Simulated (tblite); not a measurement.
**Molecular dynamics of GaF$_{4}$ (charge −1)**

- system: GaF$_{4}$, charge −1, SMILES [F][Ga-]([F])([F])[F]
- method: GFN2-xTB Langevin dynamics, gas phase (tblite 0.8.0)

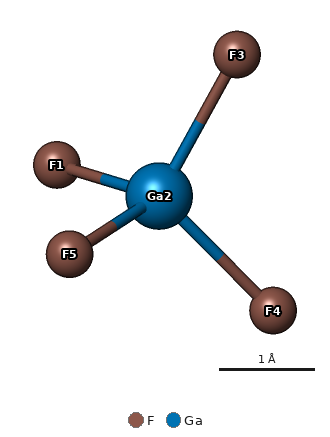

Figure 1. The starting structure (ball-and-stick view, seen at a tilt; atoms are numbered from 1 in the order of the input). Sticks mark near contacts. Bond lengths as drawn: F–Ga 1.76 Å.

The input
```
{"job": {"kind": "md", "xc": "GFN2-xTB", "basis": "xTB", "temperature": 400, "steps": 2000, "every": 50}, "charge": -1, "multiplicity": 1}
F      1.385225     0.891794     0.633633
Ga     0.001726     0.000628    -0.003648
F      0.544910    -1.101157    -1.270815
F     -1.172437     1.134835    -0.674519
F     -0.750802    -0.923247     1.298164
```

The first line tells a small driver script what to run in tblite; the rest is the geometry in Å.

Run on 1 CPU thread, shared host.

Run as:
```bash
OMP_NUM_THREADS=1 python <driver script> task.json out
```

What the program printed
```
t/fs     T/K      E/eV
    0.0   155.2   -561.94454
   25.0   314.8   -561.87049
   50.0   339.3   -561.75501
   75.0   342.3   -561.64499
  100.0   600.9   -561.77780
  125.0   543.0   -561.78441
  150.0   304.9   -561.65873
  175.0   567.3   -561.70727
  200.0   717.5   -561.79419
  225.0   322.4   -561.65048
  250.0   263.6   -561.69049
  275.0   302.0   -561.70130
  300.0   235.0   -561.78669
  325.0   426.5   -561.81893
  350.0   347.3   -561.77322
  375.0   361.0   -561.82104
  400.0   498.2   -561.82104
  425.0   278.5   -561.67888
  450.0   272.6   -561.66060
  475.0   521.5   -561.82036
  500.0   559.6   -561.81811
  525.0   659.7   -561.86298
  550.0   427.2   -561.80122
  575.0   687.0   -561.76088
  600.0   476.8   -561.72758
  625.0   386.0   -561.74587
  650.0   648.4   -561.81268
  675.0   379.7   -561.75796
  700.0   553.1   -561.75703
  725.0   284.6   -561.74126
  750.0   390.7   -561.80653
  775.0   211.9   -561.77551
  800.0   202.5   -561.75729
  825.0   504.2   -561.75870
  850.0   515.0   -561.67634
  875.0   434.2   -561.64675
  900.0   695.5   -561.83703
  925.0   515.5   -561.70495
  950.0   317.8   -561.54774
  975.0   659.9   -561.50997
 1000.0   634.8   -561.63398
```

Trajectory as extended XYZ (Å, eV, eV/Å), 41 frames, from step=0 to step=40
```
5
Properties=species:S:1:pos:R:3:forces:R:3 step=0 time_fs=0.0 energy=-561.94454 temperature=155.2
F     1.3852    0.8918    0.6336    0.0003   0.0008  -0.0006
Ga    0.0017    0.0006   -0.0036   -0.0012   0.0002   0.0000
F     0.5449   -1.1012   -1.2708   -0.0004   0.0003   0.0004
F    -1.1724    1.1348   -0.6745    0.0017  -0.0010   0.0006
F    -0.7508   -0.9232    1.2982   -0.0003  -0.0004  -0.0005
5
Properties=species:S:1:pos:R:3:forces:R:3 step=1 time_fs=25.0 energy=-561.87049 temperature=314.8
F     1.3641    0.8928    0.6489   -0.2078  -0.2110  -0.0869
Ga   -0.0234   -0.0449   -0.0280    0.4264   0.7097   0.9561
F     0.6311   -1.0129   -1.2528    0.2315  -0.5988  -0.6272
F    -1.0965    1.1603   -0.6315   -0.3890   0.2519  -0.2414
F    -0.7996   -0.8706    1.3114   -0.0612  -0.1518  -0.0007
5
Properties=species:S:1:pos:R:3:forces:R:3 step=2 time_fs=50.0 energy=-561.75501 temperature=339.3
F     1.2057    0.9881    0.7271    0.2562  -0.2711   0.0482
Ga    0.0197   -0.1045   -0.0243   -0.0931   0.6590  -0.1686
F     0.7631   -1.0546   -1.4039   -0.2842   0.1538   0.5133
F    -1.0503    1.2443   -0.5508   -0.0558  -0.2830  -0.2167
F    -0.9774   -0.7891    1.2894    0.1768  -0.2587  -0.1762
5
Properties=species:S:1:pos:R:3:forces:R:3 step=3 time_fs=75.0 energy=-561.64499 temperature=342.3
F     1.0687    0.9645    0.8345    0.8046  -0.1311   0.4450
Ga    0.0275   -0.1188   -0.0416   -0.6093   0.5067   0.3035
F     0.7724   -1.0041   -1.3945   -0.1187  -0.0987   0.2114
F    -0.8687    1.3302   -0.5601   -0.4468  -0.1683  -0.4724
F    -1.0587   -0.8490    1.2449    0.3703  -0.1086  -0.4874
5
Properties=species:S:1:pos:R:3:forces:R:3 step=4 time_fs=100.0 energy=-561.77780 temperature=600.9
F     1.1878    0.8886    1.0420   -0.3607  -0.5707  -0.4187
Ga   -0.0088   -0.0905   -0.0282    0.1729   1.6475   0.9948
F     0.6378   -0.8991   -1.3711    0.3237  -0.5837  -0.5753
F    -0.8378    1.3354   -0.7511   -0.0592  -0.2877   0.0353
F    -0.9398   -0.9876    1.1554   -0.0766  -0.2054  -0.0362
5
Properties=species:S:1:pos:R:3:forces:R:3 step=5 time_fs=125.0 energy=-561.78441 temperature=543.0
F     1.2114    0.7262    1.2119   -0.4309  -0.1696  -0.3804
Ga   -0.0264    0.0249    0.0402    0.5453  -0.2148  -0.6096
F     0.6386   -0.9053   -1.4581   -0.1836   0.2986   0.6862
F    -0.8530    1.2903   -0.9637    0.0508  -0.1482   0.4067
F    -0.8838   -1.1968    1.0346    0.0183   0.2339  -0.1029
5
Properties=species:S:1:pos:R:3:forces:R:3 step=6 time_fs=150.0 energy=-561.65873 temperature=304.9
F     1.2058    0.5533    1.2438   -0.2311   0.2106  -0.1219
Ga   -0.0511    0.1128    0.0444    0.4784  -1.5005  -0.5776
F     0.7095   -0.9183   -1.3636   -0.2516   0.5143   0.5672
F    -0.8831    1.2929   -1.0057   -0.0388   0.0695   0.3475
F    -0.8280   -1.3355    0.9332    0.0431   0.7061  -0.2152
5
Properties=species:S:1:pos:R:3:forces:R:3 step=7 time_fs=175.0 energy=-561.70727 temperature=567.3
F     1.1669    0.5293    1.2683   -0.3405   0.1538  -0.2044
Ga   -0.0385    0.0547    0.0008   -0.4964   0.6702   0.5006
F     0.8695   -0.8029   -1.1282    0.6314  -0.4228  -0.9515
F    -0.9973    1.4040   -0.9319    0.4400  -0.6447   0.6022
F    -0.8828   -1.3244    0.7594   -0.2345   0.2434   0.0532
5
Properties=species:S:1:pos:R:3:forces:R:3 step=8 time_fs=200.0 energy=-561.79419 temperature=717.5
F     1.0303    0.5412    1.3102   -0.1886   0.1256  -0.2295
Ga   -0.0222    0.0177   -0.0614   -0.1065   0.8913   0.4084
F     1.1421   -0.7996   -1.0542    0.1507  -0.0817  -0.4561
F    -1.0844    1.4146   -0.7420    0.5354  -0.6897   0.2393
F    -0.9910   -1.2137    0.6821   -0.3910  -0.2455   0.0379
5
Properties=species:S:1:pos:R:3:forces:R:3 step=9 time_fs=225.0 energy=-561.65048 temperature=322.4
F     0.8156    0.6339    1.3432    0.2099   0.1651  -0.0083
Ga    0.0037    0.0509   -0.1115    1.0716  -1.8078   0.7967
F     1.3802   -0.8664   -1.0348   -0.7495   0.5764   0.2210
F    -1.0849    1.2493   -0.5251   -0.6985   0.9930  -0.6960
F    -1.1101   -1.1961    0.5961    0.1666   0.0731  -0.3134
5
Properties=species:S:1:pos:R:3:forces:R:3 step=10 time_fs=250.0 energy=-561.69049 temperature=263.6
F     0.7887    0.7575    1.3333    0.1096  -0.0277  -0.1780
Ga    0.0607   -0.0195   -0.1055   -0.9623   0.5646   0.6956
F     1.4204   -0.7608   -0.9700   -0.1458   0.0970  -0.1647
F    -1.2746    1.2737   -0.5309    0.7789  -0.5180  -0.1517
F    -1.1436   -1.1925    0.5261    0.2197  -0.1159  -0.2011
5
Properties=species:S:1:pos:R:3:forces:R:3 step=11 time_fs=275.0 energy=-561.70130 temperature=302.0
F     0.7625    0.8316    1.3216    0.1791  -0.0317   0.0435
Ga    0.0728   -0.0467   -0.0429   -0.8383   1.4091  -0.0253
F     1.3895   -0.6219   -1.0216    0.1675  -0.0859  -0.2248
F    -1.3103    1.1739   -0.5674    0.8281  -0.4094  -0.0253
F    -1.0950   -1.2051    0.3963   -0.3364  -0.8821   0.2318
5
Properties=species:S:1:pos:R:3:forces:R:3 step=12 time_fs=300.0 energy=-561.78669 temperature=235.0
F     0.8619    0.9062    1.3196   -0.0767  -0.1995  -0.1141
Ga    0.0228    0.0032    0.0215    0.8615  -0.7234  -0.0994
F     1.3581   -0.5520   -1.1564   -0.5207   0.2189   0.5158
F    -1.1907    0.9924   -0.6235   -0.5619   0.8177  -0.4702
F    -1.0992   -1.3516    0.3543    0.2979  -0.1138   0.1679
5
Properties=species:S:1:pos:R:3:forces:R:3 step=13 time_fs=325.0 energy=-561.81893 temperature=426.5
F     0.8257    0.9332    1.4057   -0.2056  -0.3117  -0.2327
Ga    0.0349   -0.0083    0.0780   -0.4934   0.5734  -0.4801
F     1.1553   -0.4563   -1.1931    0.3067  -0.0700   0.0097
F    -1.1574    1.0194   -0.8788    0.3212  -0.1559   0.4268
F    -0.9368   -1.4588    0.3533    0.0712  -0.0358   0.2763
5
Properties=species:S:1:pos:R:3:forces:R:3 step=14 time_fs=350.0 energy=-561.77322 temperature=347.3
F     0.7096    0.8728    1.4122    0.0931   0.0315   0.3022
Ga    0.0217   -0.0231    0.0930   -0.6515   0.3097  -1.3693
F     1.0959   -0.3062   -1.3087    0.1624  -0.1295   0.2670
F    -1.0957    1.1070   -0.9287    0.2833  -0.4078   0.6557
F    -0.7746   -1.5796    0.4571    0.1128   0.1961   0.1445
5
Properties=species:S:1:pos:R:3:forces:R:3 step=15 time_fs=375.0 energy=-561.82104 temperature=361.0
F     0.5363    0.7834    1.4927    0.1018  -0.0402   0.0898
Ga   -0.0049   -0.0126    0.0174    0.4651  -0.8000   0.0813
F     1.0988   -0.2293   -1.3839    0.0773  -0.1711   0.2703
F    -0.9804    1.1397   -0.7625   -0.7758   0.5824  -0.2773
F    -0.6214   -1.6371    0.5624    0.1315   0.4290  -0.1641
5
Properties=species:S:1:pos:R:3:forces:R:3 step=16 time_fs=400.0 energy=-561.82104 temperature=498.2
F     0.4900    0.6917    1.5038    0.1068   0.0225  -0.0838
Ga   -0.0128   -0.0134   -0.0569   -0.3053  -0.0719   1.2902
F     1.1321   -0.2499   -1.2779    0.6393  -0.1649  -0.7108
F    -1.0781    1.2418   -0.6194   -0.3389   0.1000  -0.2286
F    -0.4806   -1.6240    0.5745   -0.1018   0.1143  -0.2671
5
Properties=species:S:1:pos:R:3:forces:R:3 step=17 time_fs=425.0 energy=-561.67888 temperature=278.5
F     0.5303    0.6929    1.4223    0.1614   0.1931   0.3063
Ga   -0.0455   -0.0291   -0.0579   -0.2323   0.7967  -0.0910
F     1.2502   -0.3769   -1.2254   -0.1516   0.0858  -0.1219
F    -1.1915    1.4650   -0.5464    0.5150  -1.0269   0.0775
F    -0.4068   -1.6629    0.5333   -0.2926  -0.0487  -0.1709
5
Properties=species:S:1:pos:R:3:forces:R:3 step=18 time_fs=450.0 energy=-561.66060 temperature=272.6
F     0.6496    0.7700    1.4171   -0.1579  -0.1887  -0.2599
Ga   -0.0972    0.0034   -0.0663    1.0260  -0.1255   0.4095
F     1.3086   -0.4726   -1.2109   -0.6377   0.3169   0.2154
F    -1.1609    1.4333   -0.4278    0.0274  -0.4947  -0.1732
F    -0.4260   -1.7319    0.4366   -0.2578   0.4919  -0.1919
5
Properties=species:S:1:pos:R:3:forces:R:3 step=19 time_fs=475.0 energy=-561.82036 temperature=521.5
F     0.7916    0.8031    1.3187   -0.0259  -0.0585  -0.0204
Ga   -0.0586    0.0141   -0.0356    0.6025  -0.0053   0.2967
F     1.1332   -0.5107   -1.2371   -0.0020   0.2362  -0.2298
F    -1.2060    1.2990   -0.3840   -0.1940  -0.0716  -0.1924
F    -0.4884   -1.6308    0.4058   -0.3805  -0.1008   0.1458
5
Properties=species:S:1:pos:R:3:forces:R:3 step=20 time_fs=500.0 energy=-561.81811 temperature=559.6
F     0.9567    0.8122    1.2397    0.2886   0.2250   0.4084
Ga    0.0267    0.0138    0.0389   -0.9976   0.0357  -0.9517
F     0.9714   -0.5294   -1.3726    0.0385   0.1776   0.0757
F    -1.3235    1.2445   -0.4934    0.6850  -0.6057   0.3079
F    -0.6875   -1.5662    0.4559   -0.0144   0.1675   0.1596
5
Properties=species:S:1:pos:R:3:forces:R:3 step=21 time_fs=525.0 energy=-561.86298 temperature=659.7
F     1.1926    0.8640    1.1804   -0.4063  -0.3059  -0.3558
Ga    0.0359    0.0158    0.0352   -0.0923   0.1199   0.2407
F     0.8358   -0.5300   -1.4168    0.2877  -0.0680  -0.1368
F    -1.2889    1.0069   -0.5947    0.0357   0.1783   0.1107
F    -0.8561   -1.3876    0.6743    0.1751   0.0757   0.1412
5
Properties=species:S:1:pos:R:3:forces:R:3 step=22 time_fs=550.0 energy=-561.80122 temperature=427.2
F     1.1740    0.9059    1.0337    0.0436  -0.0617   0.0123
Ga    0.0471    0.0076    0.0199    0.3000  -1.0135   0.3772
F     0.7752   -0.5453   -1.5080    0.1758  -0.0900   0.1911
F    -1.2337    0.8909   -0.5968   -0.9851   0.8723  -0.3846
F    -0.8729   -1.2674    0.9706    0.4656   0.2929  -0.1959
5
Properties=species:S:1:pos:R:3:forces:R:3 step=23 time_fs=575.0 energy=-561.76088 temperature=687.0
F     1.1076    0.9413    0.9192    0.4052   0.1875   0.1938
Ga    0.0558   -0.0567   -0.0195   -1.2078   0.2932  -0.4662
F     0.8856   -0.6366   -1.5409   -0.2318   0.0565   0.4884
F    -1.4204    1.0558   -0.5226    0.7543  -0.5935   0.1422
F    -0.7614   -1.1413    1.1882    0.2802   0.0564  -0.3582
5
Properties=species:S:1:pos:R:3:forces:R:3 step=24 time_fs=600.0 energy=-561.72758 temperature=476.8
F     1.1393    1.0073    0.8401   -0.1651  -0.2367  -0.3941
Ga   -0.0270   -0.0885   -0.0742    0.2721   1.6266   0.1415
F     0.8482   -0.7502   -1.4604   -0.1851  -0.1026  -0.0071
F    -1.4129    1.0959   -0.4303    0.4202  -0.5945  -0.0680
F    -0.4588   -1.0176    1.2965   -0.3422  -0.6928   0.3277
5
Properties=species:S:1:pos:R:3:forces:R:3 step=25 time_fs=625.0 energy=-561.74587 temperature=386.0
F     1.1407    0.9948    0.6841    0.2901   0.3211  -0.0458
Ga   -0.0564   -0.0122   -0.0957    0.5716  -0.6221   1.4195
F     0.7549   -0.9062   -1.3505   -0.0954  -0.1480  -0.3011
F    -1.3581    1.0409   -0.4358   -0.6099   0.2368  -0.3232
F    -0.3146   -1.0743    1.4265   -0.1565   0.2122  -0.7494
5
Properties=species:S:1:pos:R:3:forces:R:3 step=26 time_fs=650.0 energy=-561.81268 temperature=648.4
F     1.1957    1.0587    0.5477    0.4875   0.5964   0.0861
Ga   -0.0319    0.0241   -0.0407   -0.6158  -0.2628  -0.1435
F     0.6084   -1.1194   -1.2428   -0.1367   0.1726  -0.1459
F    -1.4899    1.0601   -0.5167    0.5365  -0.4566   0.1219
F    -0.1806   -1.0780    1.3343   -0.2715  -0.0496   0.0814
5
Properties=species:S:1:pos:R:3:forces:R:3 step=27 time_fs=675.0 energy=-561.75796 temperature=379.7
F     1.2993    1.2560    0.4000   -0.5789  -0.4139  -0.2307
Ga   -0.0480    0.0304   -0.0112    0.8309   0.4907  -0.6803
F     0.4509   -1.3004   -1.1476   -0.1181   0.4324  -0.1231
F    -1.4560    0.9885   -0.5369    0.1257  -0.1196   0.0604
F    -0.1025   -1.0465    1.2997   -0.2597  -0.3897   0.9736
5
Properties=species:S:1:pos:R:3:forces:R:3 step=28 time_fs=700.0 energy=-561.75703 temperature=553.1
F     1.2661    1.3650    0.2594   -0.4807  -0.5209  -0.0952
Ga   -0.0192    0.0419   -0.0082    0.6229  -0.4598   0.5165
F     0.2706   -1.3632   -1.0952    0.0166   0.2981  -0.1254
F    -1.3848    0.9699   -0.6298   -0.0780   0.0178   0.0550
F    -0.0657   -1.1158    1.4690   -0.0808   0.6648  -0.3509
5
Properties=species:S:1:pos:R:3:forces:R:3 step=29 time_fs=725.0 energy=-561.74126 temperature=284.6
F     1.1641    1.2969    0.1254    0.7832   0.5987   0.1179
Ga    0.0628    0.0176    0.0254   -1.5261  -0.5648  -0.1989
F     0.0200   -1.3434   -1.0960    0.2210  -0.0717  -0.1724
F    -1.3905    0.9661   -0.6895    0.4727  -0.3192   0.3995
F    -0.0087   -0.9745    1.5409    0.0492   0.3569  -0.1461
5
Properties=species:S:1:pos:R:3:forces:R:3 step=30 time_fs=750.0 energy=-561.80653 temperature=390.7
F     1.2623    1.2990    0.0169   -0.1063  -0.3349   0.0400
Ga    0.0108   -0.0088    0.0277    0.4584   0.3048   0.0826
F    -0.1044   -1.3306   -1.0991    0.2495  -0.4509  -0.2114
F    -1.3208    0.8564   -0.6578   -0.5541   0.4151   0.0418
F     0.1380   -0.7831    1.6117   -0.0475   0.0659   0.0470
5
Properties=species:S:1:pos:R:3:forces:R:3 step=31 time_fs=775.0 energy=-561.77551 temperature=211.9
F     1.3197    1.2219   -0.0035   -0.1648  -0.2987  -0.0331
Ga   -0.0095   -0.0193    0.0352    0.3933  -0.1863  -0.4404
F    -0.1985   -1.4166   -1.1791    0.2356   0.3269   0.5252
F    -1.3253    0.9068   -0.6740   -0.2775   0.1642   0.1502
F     0.2528   -0.6315    1.7012   -0.1866  -0.0062  -0.2019
5
Properties=species:S:1:pos:R:3:forces:R:3 step=32 time_fs=800.0 energy=-561.75729 temperature=202.5
F     1.3126    1.0629   -0.0233    0.9214   0.6799  -0.1891
Ga    0.0206   -0.0191    0.0117   -1.2346  -0.4620  -0.0536
F    -0.2333   -1.3724   -1.1409    0.2150   0.0209   0.2251
F    -1.4064    0.9546   -0.6358    0.3358  -0.2083   0.3639
F     0.2649   -0.5662    1.7292   -0.2375  -0.0305  -0.3464
5
Properties=species:S:1:pos:R:3:forces:R:3 step=33 time_fs=825.0 energy=-561.75870 temperature=504.2
F     1.5465    1.0156   -0.0676   -0.7666  -0.3953  -0.1156
Ga   -0.0540   -0.0075    0.0165    1.4381   0.3792  -0.1327
F    -0.1771   -1.3551   -1.0987    0.0872  -0.2820  -0.0583
F    -1.3962    0.8783   -0.5863   -0.5274   0.4550   0.0046
F     0.2383   -0.5022    1.6636   -0.2313  -0.1570   0.3020
5
Properties=species:S:1:pos:R:3:forces:R:3 step=34 time_fs=850.0 energy=-561.67634 temperature=515.0
F     1.6682    0.8607   -0.2104   -1.0433  -0.3298   0.1239
Ga   -0.0786    0.0410    0.0465    1.7074  -0.6678  -0.7987
F    -0.1497   -1.4192   -1.1475   -0.0166   0.5819   0.5556
F    -1.4118    0.9645   -0.5294   -0.4260   0.3675   0.0247
F     0.1946   -0.5473    1.6881   -0.2214   0.0482   0.0945
5
Properties=species:S:1:pos:R:3:forces:R:3 step=35 time_fs=875.0 energy=-561.64675 temperature=434.2
F     1.5319    0.6500   -0.3443    0.7226   0.4912  -0.0972
Ga   -0.0088    0.0377    0.0329   -1.3713  -0.4642  -0.0491
F    -0.1030   -1.3938   -1.1170   -0.1239   0.3675   0.3452
F    -1.4845    1.2551   -0.4550    0.9398  -0.7560   0.4257
F     0.1002   -0.6399    1.7673   -0.1672   0.3614  -0.6245
5
Properties=species:S:1:pos:R:3:forces:R:3 step=36 time_fs=900.0 energy=-561.83703 temperature=695.5
F     1.5365    0.6468   -0.4309    0.4350   0.3412  -0.0491
Ga   -0.0166    0.0273   -0.0116   -0.6240   0.1481   0.7623
F    -0.1126   -1.3753   -1.0193   -0.2112  -0.3410  -0.3321
F    -1.2948    1.3424   -0.2077    0.4420  -0.4919   0.0788
F    -0.0574   -0.7050    1.6729   -0.0417   0.3436  -0.4599
5
Properties=species:S:1:pos:R:3:forces:R:3 step=37 time_fs=925.0 energy=-561.70495 temperature=515.5
F     1.6101    0.8058   -0.4810   -0.6048  -0.3404   0.1659
Ga   -0.0169    0.0273   -0.0238    1.7681  -1.3426  -0.5862
F    -0.1938   -1.4954   -0.9952    0.0188   0.4249  -0.0255
F    -1.0671    1.2901    0.0147   -1.2431   1.4644  -0.1846
F    -0.2762   -0.6936    1.5224    0.0610  -0.2063   0.6304
5
Properties=species:S:1:pos:R:3:forces:R:3 step=38 time_fs=950.0 energy=-561.54774 temperature=317.8
F     1.5538    0.9802   -0.4657   -0.3353  -0.6898   0.0880
Ga    0.0811   -0.0893   -0.0556   -0.5551   1.8960   0.4594
F    -0.3154   -1.4587   -1.0583    0.1233  -0.1972  -0.3338
F    -1.0439    1.4871    0.1767    0.4675  -0.7198  -0.3790
F    -0.4812   -0.6733    1.5228    0.2996  -0.2891   0.1655
5
Properties=species:S:1:pos:R:3:forces:R:3 step=39 time_fs=975.0 energy=-561.50997 temperature=659.9
F     1.3975    0.9057   -0.4387    1.5677   0.4081  -0.4165
Ga    0.1076   -0.0672   -0.0345   -2.3016  -0.0510   0.5420
F    -0.2954   -1.3692   -1.2429    0.2607   0.3002   0.2305
F    -0.9275    1.4636    0.2876    0.0446  -0.3249  -0.3061
F    -0.5594   -0.7457    1.4926    0.4285  -0.3324  -0.0499
5
Properties=species:S:1:pos:R:3:forces:R:3 step=40 time_fs=1000.0 energy=-561.63398 temperature=634.8
F     1.4898    0.8488   -0.5275    0.1257  -0.3115   0.1383
Ga    0.0296   -0.0366    0.0266    0.3708  -0.7614  -1.2280
F    -0.2308   -1.1945   -1.4600    0.1028   0.4884   0.7816
F    -0.8842    1.3400    0.3718   -0.8228   1.0862   0.0549
F    -0.4729   -0.8514    1.4911    0.2235  -0.5017   0.2532
```

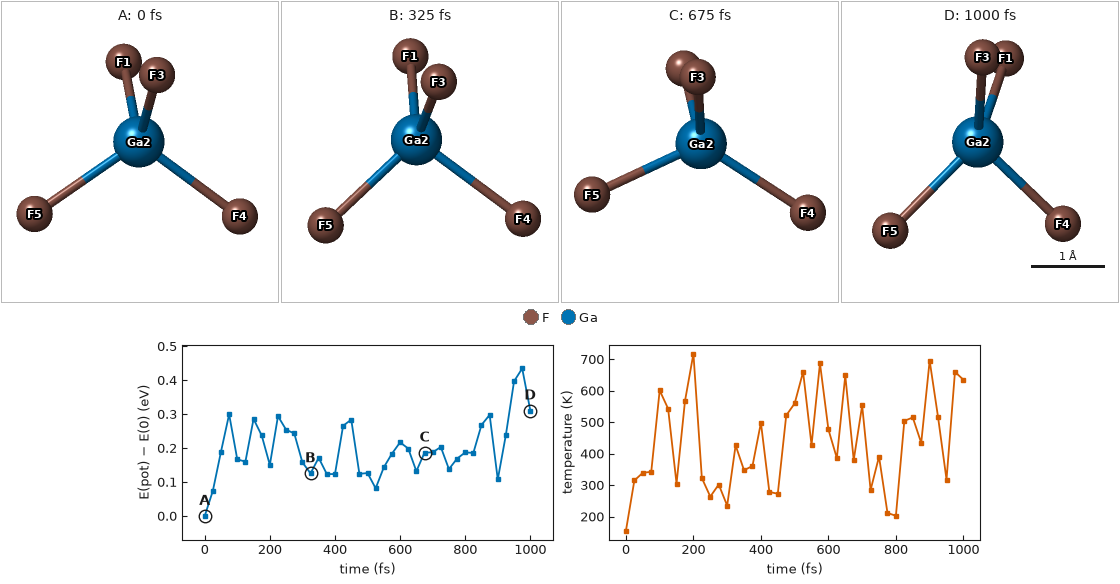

Figure 2. Frames of the molecular dynamics (ball-and-stick, seen at a tilt) above the curves, on which the letters mark them. The trajectory kept here has 41 frames over 1000 fs. The temperature starts at 155 K, ranges from 155 to 718 K and averages 483 K over the second half. The potential energy ends 0.311 eV above its first value. After an unweighted best fit of the last frame on the first, the root-mean-square displacement is 0.33 Å.

Results in brief

- outcome: finished
- mean temperature over the second half: 483 K
- trajectory: 41 frames kept, 1000 fs
- wall time: 15 s
- peak memory: 0.18 GiB
